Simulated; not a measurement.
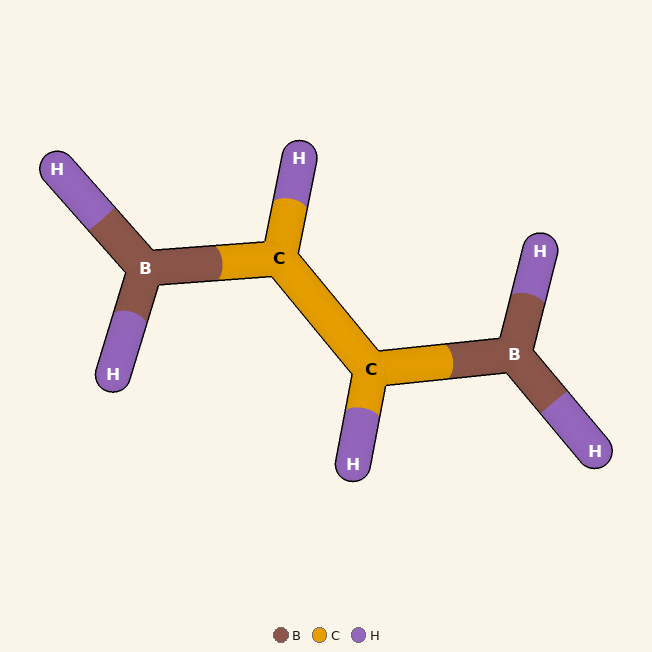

The picture shows the input geometry.

Input:

```yaml
crystal:
  periodic: [false, false, false]
  atoms:
    - {symbol: B, position_ang: [-1.128500, 1.544900, -0.269200]}
    - {symbol: C, position_ang: [0.000200, 0.645400, 0.135500]}
    - {symbol: C, position_ang: [-0.052000, -0.659100, -0.157100]}
    - {symbol: B, position_ang: [1.235800, -1.591500, 0.270500]}
    - {symbol: H, position_ang: [-2.115100, 1.153300, -0.872100]}
    - {symbol: H, position_ang: [-1.130100, 2.757000, -0.022600]}
    - {symbol: H, position_ang: [0.873300, 1.091900, 0.665800]}
    - {symbol: H, position_ang: [-0.823300, -1.085000, -0.675400]}
    - {symbol: H, position_ang: [1.118700, -2.736500, 0.056500]}
    - {symbol: H, position_ang: [2.104100, -1.171500, 0.871100]}
basis:
  gaussian: {orbitals: def2-SVP}
hamiltonian: {xc: pbe, dispersion: d4}
relax: {f_tol: 0.03, max_steps: 200}
```

It was started with:

```sh
dft run in.yaml --threads 2 --pin off --events-out ev --progress --plain --max-ram 4352MiB
```

Result (its end):

```
mean field -3514.09301021 eV, -129.1405361876 hartree, gradient 8.3e-6 eV, S^2 0.000000; 1 other end points of the search recorded, 0 dependent functions left out
the calculation of the forces begins
reference -3514.09304863 eV, -129.1405375992 hartree; 14, 14 occupied and 72, 72 virtual orbitals, 972 factors
Total energy: -3514.24448669 eV, -129.1461028453 hartree
Atom 0 at    -1.168781     1.607174    -0.281335 Å, force     0.010445     0.002015     0.006328 eV/Å
Atom 1 at     0.012551     0.672304     0.123833 Å, force    -0.022952    -0.021369    -0.010583 eV/Å
Atom 2 at     0.019002    -0.674087    -0.145559 Å, force     0.018077     0.010856     0.018118 eV/Å
Atom 3 at     1.181663    -1.619824     0.287959 Å, force    -0.007881     0.004361    -0.009271 eV/Å
Atom 4 at    -2.113140     1.136384    -0.889944 Å, force     0.007967    -0.002097    -0.002445 eV/Å
Atom 5 at    -1.167458     2.789798     0.002111 Å, force    -0.002612     0.008044     0.001613 eV/Å
Atom 6 at     0.892387     1.074020     0.663779 Å, force    -0.002790    -0.002168    -0.003209 eV/Å
Atom 7 at    -0.860863    -1.074206    -0.686563 Å, force     0.001494     0.001928     0.000647 eV/Å
Atom 8 at     1.145200    -2.813654     0.058758 Å, force     0.001775    -0.007359     0.002780 eV/Å
Atom 9 at     2.142540    -1.149009     0.869960 Å, force    -0.003523     0.005789    -0.003978 eV/Å
Dipole moment:     0.001976     0.000826    -0.002546 e Å
```

A run of the calculation behind this (10 atoms in its input) took 7 s on 2 threads of Arm Neoverse V1. The host was shared, so the time is rough. The program was a development build.
